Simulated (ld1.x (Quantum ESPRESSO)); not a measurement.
# Pseudopotential generation for Be: TM, revPBE

Aim: build the potential from the settings below, then test how well it stands in for the atom: other configurations, scattering, ghost states and the plane-wave cutoff that it needs.

Method: ld1.x (Quantum ESPRESSO) 7.5, revPBE, scalar-relativistic.

## 1. The design

The settings as typed:

```json
{
 "element": "beryllium (Be, Z = 4)",
 "type": "norm-conserving Troullier–Martins (Kleinman–Bylander form)",
 "frozen core": "none",
 "valence charge": "4",
 "reference configuration": "1s2 2s2 2p0",
 "partial waves": "1s (bound): rc 0.30 bohr; 2p (bound, empty): rc 4.20 bohr; 3d channel at 0.2 Ry: rc 4.10 bohr",
 "occupied shells without a wave": "2s",
 "local potential": "all-electron potential smoothed inside 1.50 bohr (lloc = -2)",
 "core correction": "not asked for"
}
```

The nodes and maxima of the atom's own shells, from an earlier all-electron run, set the scale for the radii.

All-electron outer shells of the reference configuration (revPBE, scalar-relativistic, ld1.x):

| shell | level (eV) | outermost node (bohr) | outermost maximum (bohr) |
| --- | --- | --- | --- |
| 1s | -106.34 | – | 0.27 |
| 2s | -5.62 | 0.59 | 2.04 |
| 2p | -1.99 | – | 2.31 |

## 2. The generation run

Contents of Be.in:

```
 &input
   title='Be', zed=4., rel=1, dft='REVPBE', iswitch=3,
   config='[He] 2s2 2p0 3d-2',
   nld=3, rlderiv=4.55, eminld=-10.0, emaxld=5.0, deld=0.04
 /
 &inputp
   pseudotype=2, tm=.true., lloc=-2, rcloc=1.50,
   nlcc=.false.,
   file_pseudopw='Be.UPF', file_wfcaegen='ae.wfc', file_wfcncgen='nc.wfc', file_beta='beta', file_chi='chi'
 /
3
1S  1  0   2.00   0.00  0.30  0.30  0.0
2P  2  1   0.00   0.00  4.20  4.20  0.0
3D  3  2  -2.00   0.20  4.10  4.10  0.0
 &test
   configts(1)='1s2 2s2 2p0'
 /
```

The run is started by

```sh
$ ld1.x < Be.in > Be.out
```

Output in Be.out (without the banner and most projector matrices):

```text
     Program LD1 v.7.5
     --------------------------- All-electron run ----------------------------

     Be
     scalar relativistic calculation

     atomic number is  4.00
     dft =REVPBE   lsd =0 sic =0 latt =0  beta=0.20 tr2=1.0E-14
     Exchange-correlation= REVPBE
                           (   1   4   4   4   0   0   0)
     mesh =1041 r(mesh) = 100.85720 a.u. xmin = -7.00 dx = 0.01250
     1 Ry =  13.60569312 eV, c = 137.03599908

     n l     nl                  e(Ry)          e(Ha)          e(eV)
     1 0     1S 1( 2.00)        -7.8162        -3.9081      -106.3452
     2 0     2S 1( 2.00)        -0.4127        -0.2063        -5.6144
     2 1     2P 1( 0.00)        -0.1465        -0.0733        -1.9934

     final scf error:  6.6E-15 reached in  27 iterations

     Etot =     -29.334934 Ry,     -14.667467 Ha,    -399.122111 eV

     Ekin =      29.202044 Ry,      14.601022 Ha,     397.314044 eV
     Encl =     -67.373307 Ry,     -33.686653 Ha,    -916.660536 eV
     Eh   =      14.352602 Ry,       7.176301 Ha,     195.277102 eV
     Exc  =      -5.516273 Ry,      -2.758137 Ha,     -75.052722 eV

     normalization and overlap integrals

     s(1S/1S) =  1.000000  <r> =   0.4197  <r2> =    0.2403  r(max) =   0.2661
     s(2S/2S) =  1.000000  <r> =   2.6036  <r2> =    8.1416  r(max) =   2.0415
     s(2P/2P) =  1.000000  <r> =   3.2599  <r2> =   13.6288  r(max) =   2.3134

     ------------------------ End of All-electron run ------------------------

     --------------------- Generating NC pseudopotential ---------------------

      Generating local potential from pseudized AE potential:
      Matching radius rcloc =   1.5000
      Enforcing V''(0)=0 (lloc=-2)

      Local pseudo, rcloc= 1.512 Estimated cut-off energy=    12.71 Ry

      Wfc   1S  rcut= 0.298  Using Troullier-Martins method

      Wfc   2P  rcut= 4.215  Using Troullier-Martins method

      Wfc   3D  rcut= 4.111  Using Troullier-Martins method

       Warning: n=1, l=0 expected 0 nodes, found 1
       Setting wfc to zero for this iteration
       (This warning will only be printed once per wavefunction)

     ------------------- End of pseudopotential generation -------------------

     [... the all-electron block is printed once more ...]


     Computing logarithmic derivative in   4.57211
     Computing logarithmic derivative in   4.57211
     Computing the partial wave expansion
     R is outside the sphere for l=    0 j= 0.00
     R is outside the sphere for l=    1 j= 0.00
     R is outside the sphere for l=    2 j= 0.00

     ---------------------- Testing the pseudopotential ----------------------

     Be
     scalar relativistic calculation

     atomic number is  4.00   valence charge is  4.00
     dft =REVPBE   lsd =0 sic =0 latt =0  beta=0.20 tr2=1.0E-14
     mesh =1041 r(mesh) = 100.85720 xmin = -7.00 dx = 0.01250

     n l     nl             e AE (Ry)        e PS (Ry)    De AE-PS (Ry)
     1 0     1S   1( 2.00)       -7.81623       -7.81701        0.00078
     2 0     2S   1( 2.00)       -0.41265       -0.36890       -0.04375  !
     2 1     2P   1( 0.00)       -0.14651       -0.14651        0.00000

     eps = 4.2E-16  iter = 14

     Etot =     -29.334934 Ry,     -14.667467 Ha,    -399.122111 eV
     Etotps =   -28.832153 Ry,     -14.416076 Ha,    -392.281420 eV

     Ekin =      27.797368 Ry,      13.898684 Ha,     378.202463 eV
     Encl =     -28.347460 Ry,     -14.173730 Ha,    -385.686846 eV
     Ehrt =      13.909336 Ry,       6.954668 Ha,     189.246156 eV
     Ecxc =      -5.408404 Ry,      -2.704202 Ha,     -73.585087 eV
     Epseu=     -36.782992 Ry,     -18.391496 Ha,    -500.458107 eV

     ---------------------- End of pseudopotential test ----------------------
```

It took 1.1 s on 1 thread, shared host. (Generation and the later configuration tests together.)

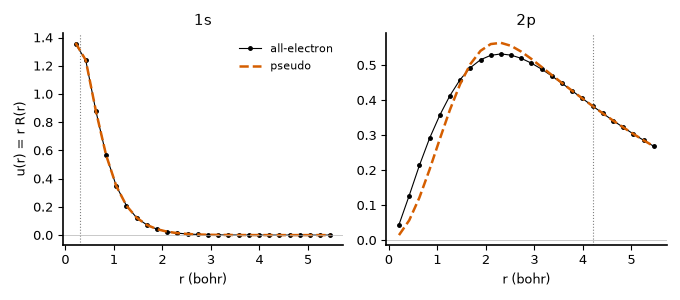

Bound waves of the atom and their pseudo partners (1s, 2p), with the matching radii dotted. The curves join 26 sampled radii.

## 3. Testing the new file in other configurations

Contents of Be.test.in:

```
 &input
   title='Be', zed=4., rel=1, dft='REVPBE', iswitch=2,
   config='[He] 2s2 2p0 3d-2'
 /
 &test
   file_pseudo='Be.UPF', nconf=8,
   configts(1)='1s2 2s2 2p0',
   configts(2)='1s2 2s1 2p0',
   configts(3)='1s2 2s0 2p0',
   configts(4)='1s2 2s1.5 2p0',
   configts(5)='1s2 2s0 2p1',
   configts(6)='1s2 2s1 2p1',
   configts(7)='1s2 2s0 2p2',
   configts(8)='1s1 2s2 2p0'
 /
```

The run is started by

```sh
$ ld1.x < Be.test.in > Be.test.out
```

Be.test.out, the pseudopotential blocks, each with the warnings that came before it:

```text
     Warning: n=1, l=0 expected 0 nodes, found 1
     ---------------------- Testing the pseudopotential ----------------------

     Be
     scalar relativistic calculation

     atomic number is  4.00   valence charge is  4.00
     dft =REVPBE   lsd =0 sic =0 latt =0  beta=0.20 tr2=1.0E-14
     mesh =1041 r(mesh) = 100.85720 xmin = -7.00 dx = 0.01250

     n l     nl             e AE (Ry)        e PS (Ry)    De AE-PS (Ry)
     1 0     1S   1( 2.00)       -7.81623       -7.81701        0.00078
     2 0     2S   1( 2.00)       -0.41265       -0.36890       -0.04375  !
     2 1     2P   1( 0.00)       -0.14651       -0.14651        0.00000

     eps = 7.2E-16  iter = 14

     Etot =     -29.334934 Ry,     -14.667467 Ha,    -399.122112 eV
     Etotps =   -28.832153 Ry,     -14.416076 Ha,    -392.281421 eV

     Ekin =      27.797368 Ry,      13.898684 Ha,     378.202463 eV
     Encl =     -28.347460 Ry,     -14.173730 Ha,    -385.686846 eV
     Ehrt =      13.909336 Ry,       6.954668 Ha,     189.246156 eV
     Ecxc =      -5.408404 Ry,      -2.704202 Ha,     -73.585087 eV
     Epseu=     -36.782992 Ry,     -18.391496 Ha,    -500.458107 eV

     ---------------------- End of pseudopotential test ----------------------

     ---------------------- Testing the pseudopotential ----------------------

     Be
     [...]
     n l     nl             e AE (Ry)        e PS (Ry)    De AE-PS (Ry)
     1 0     1S   1( 2.00)       -8.66852       -8.60624       -0.06229  !
     2 0     2S   1( 1.00)       -1.00723       -0.92609       -0.08113  !
     2 1     2P   1( 0.00)       -0.71547       -0.68305       -0.03242  !

     eps = 7.0E-15  iter = 15

     Etot =     -28.632443 Ry,     -14.316221 Ha,    -389.564230 eV
     Etotps =   -28.191622 Ry,     -14.095811 Ha,    -383.566554 eV
     dEtot_ae =       0.702491 Ry
     dEtot_ps =       0.640531 Ry,   Delta E=       0.061961 Ry

     [...]
     ---------------------- End of pseudopotential test ----------------------

     Warning: n=2, l=1 expected 0 nodes, found 1
     ---------------------- Testing the pseudopotential ----------------------

     Be
     [...]
     n l     nl             e AE (Ry)        e PS (Ry)    De AE-PS (Ry)
     1 0     1S   1( 2.00)       -9.73461       -9.58429       -0.15032  !
     2 0     2S   1( 0.00)       -1.56053       -1.41454       -0.14599  !
     2 1     2P   1( 0.00)       -1.29380       -1.16607       -0.12772  !

     eps = 3.1E-17  iter =  7

     Etot =     -27.311409 Ry,     -13.655704 Ha,    -371.590644 eV
     Etotps =   -26.976370 Ry,     -13.488185 Ha,    -367.032215 eV
     dEtot_ae =       2.023526 Ry
     dEtot_ps =       1.855782 Ry,   Delta E=       0.167743 Ry

     [...]
     ---------------------- End of pseudopotential test ----------------------

     ---------------------- Testing the pseudopotential ----------------------

     Be
     [...]
     n l     nl             e AE (Ry)        e PS (Ry)    De AE-PS (Ry)
     1 0     1S   1( 2.00)       -8.21239       -8.18397       -0.02842  !
     2 0     2S   1( 1.50)       -0.69872       -0.63699       -0.06173  !
     2 1     2P   1( 0.00)       -0.41440       -0.40125       -0.01315  !

     eps = 2.5E-15  iter = 14

     Etot =     -29.058253 Ry,     -14.529126 Ha,    -395.357672 eV
     Etotps =   -28.581791 Ry,     -14.290896 Ha,    -388.875078 eV
     dEtot_ae =       0.276681 Ry
     dEtot_ps =       0.250362 Ry,   Delta E=       0.026320 Ry

     [...]
     ---------------------- End of pseudopotential test ----------------------

     ---------------------- Testing the pseudopotential ----------------------

     Be
     [...]
     n l     nl             e AE (Ry)        e PS (Ry)    De AE-PS (Ry)
     1 0     1S   1( 2.00)       -8.71170       -8.66397       -0.04773  !
     2 0     2S   1( 0.00)       -1.01048       -0.93605       -0.07443  !
     2 1     2P   1( 1.00)       -0.72169       -0.69261       -0.02908  !

     eps = 1.6E-15  iter = 14

     Etot =     -28.342086 Ry,     -14.171043 Ha,    -385.613719 eV
     Etotps =   -27.948381 Ry,     -13.974190 Ha,    -380.257092 eV
     dEtot_ae =       0.992849 Ry
     dEtot_ps =       0.883772 Ry,   Delta E=       0.109077 Ry

     [...]
     ---------------------- End of pseudopotential test ----------------------

     ---------------------- Testing the pseudopotential ----------------------

     Be
     [...]
     n l     nl             e AE (Ry)        e PS (Ry)    De AE-PS (Ry)
     1 0     1S   1( 2.00)       -7.92508       -7.90796       -0.01713  !
     2 0     2S   1( 1.00)       -0.45438       -0.40046       -0.05392  !
     2 1     2P   1( 1.00)       -0.18505       -0.17508       -0.00997  !

     eps = 3.5E-16  iter = 14

     Etot =     -29.066945 Ry,     -14.533472 Ha,    -395.475930 eV
     Etotps =   -28.608183 Ry,     -14.304091 Ha,    -389.234155 eV
     dEtot_ae =       0.267989 Ry
     dEtot_ps =       0.223970 Ry,   Delta E=       0.044020 Ry

     [...]
     ---------------------- End of pseudopotential test ----------------------

     ---------------------- Testing the pseudopotential ----------------------

     Be
     [...]
     n l     nl             e AE (Ry)        e PS (Ry)    De AE-PS (Ry)
     1 0     1S   1( 2.00)       -8.01889       -7.99105       -0.02783  !
     2 0     2S   1( 0.00)       -0.48529       -0.42626       -0.05903  !
     2 1     2P   1( 2.00)       -0.21554       -0.19887       -0.01667  !

     eps = 5.8E-15  iter = 13

     Etot =     -28.797212 Ry,     -14.398606 Ha,    -391.806029 eV
     Etotps =   -28.381723 Ry,     -14.190862 Ha,    -386.153014 eV
     dEtot_ae =       0.537722 Ry
     dEtot_ps =       0.450430 Ry,   Delta E=       0.087293 Ry

     [...]
     ---------------------- End of pseudopotential test ----------------------

     ---------------------- Testing the pseudopotential ----------------------

     Be
     [...]
     n l     nl             e AE (Ry)        e PS (Ry)    De AE-PS (Ry)
     1 0     1S   1( 1.00)      -11.13541      -11.24942        0.11401  !
     2 0     2S   1( 2.00)       -1.32901       -1.21006       -0.11895  !
     2 1     2P   1( 0.00)       -1.02877       -0.92093       -0.10784  !

     eps = 6.6E-16  iter = 12

     Etot =     -19.894781 Ry,      -9.947390 Ha,    -270.682284 eV
     Etotps =   -19.330867 Ry,      -9.665433 Ha,    -263.009838 eV
     dEtot_ae =       9.440153 Ry
     dEtot_ps =       9.501286 Ry,   Delta E=      -0.061133 Ry

     [...]
     ---------------------- End of pseudopotential test ----------------------
```

Energies count from the reference configuration 1s2 2s2 2p0; the error is all-electron less pseudo. A star marks tests that logged a warning.

```tsv
valence configuration	charge	ΔE all-electron (eV)	error AE − PS (meV)
1s2 2s1 2p0	+1	9.558	+843
1s2 2s0 2p0 *	+2	27.531	+2282
1s2 2s1.5 2p0	+0.5	3.764	+358
1s2 2s0 2p1	+1	13.508	+1484
1s2 2s1 2p1	0	3.646	+599
1s2 2s0 2p2	0	7.316	+1188
1s1 2s2 2p0	+1	128.440	-832
```

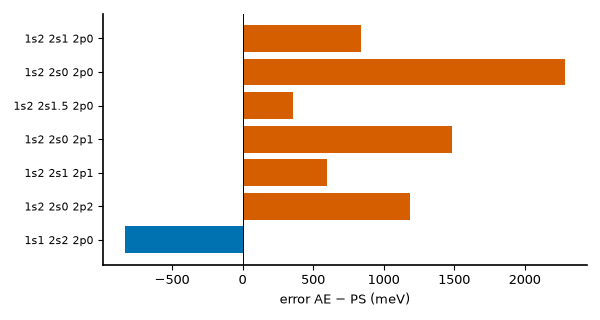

Error of the potential in each test configuration.

## 4. Does it scatter like the atom?

Taken from the files of the generation run. The phase is arctan(r·u′/u) with u = r·R, unwrapped, with energies in Ry. A pole is an energy at which the radial function vanishes at the test radius. The pseudo phase is shifted by a multiple of π to meet the all-electron one at the reference energy. Levels narrower than the energy grid can be missing from the poles. The last column is the largest difference on the grid between −1 and +1 Ry.

```tsv
channel	radius (bohr)	reference (Ry)	poles AE	poles PS	window around the reference with phases within 0.05 rad (Ry)	largest difference near zero (rad)
s	4.57	-7.82	-0.32, 1.47, 4.33	-0.26, 1.60, 4.61	below -0.6	0.548
p	4.57	-0.15	-0.00, 1.53, 4.04	0.00, 1.75, 4.51	below 0.4	0.293
d	4.57	0.20	0.96, 3.06	0.97, 2.87, 4.95	below 1.8	0.001
```

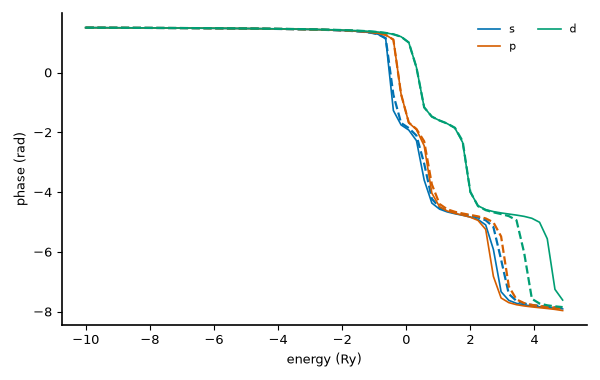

Phases by channel: all-electron solid, pseudo dashed.

## 5. Cutoff and ghost test in a Bessel basis

A separate test, outside the generator: the pseudo-atom's Hamiltonian at the reference potential is diagonalised in spherical Bessel functions j_l(qr) that vanish at 20 bohr, with q² up to the cutoff.

Even at 400 Ry an occupied level stays 74 mRy from its reference, so no cutoffs are read. The ghost test is not conclusive.

## 6. Summary of results

| quantity | value |
| --- | --- |
| cutoffs | not determined |
| bound ghosts | not determined |
| largest miss of a reference level | 595 meV (2s) |
| largest test error (AE − PS) | +2282 meV, for 1s2 2s0 2p0 (one of 2 tests with a warning) |
| largest phase difference near zero energy, channels read | 0.548 rad |

In words: Already in the reference configuration the 2s level is off by 595 meV; it has no partial wave or projector of its own. The worst unpolarised test, 1s2 2s0 2p0, is off by 2282 meV on 27.5 eV; by total energies transferability rates as poor. Even at 400 Ry an occupied level stays 74 mRy from its reference, so no cutoffs are read. Ghosts could not be judged. Near zero energy the largest phase difference among the channels read is 0.55 rad, in the s channel. These are tests on the free atom; a crystal test is still owed.
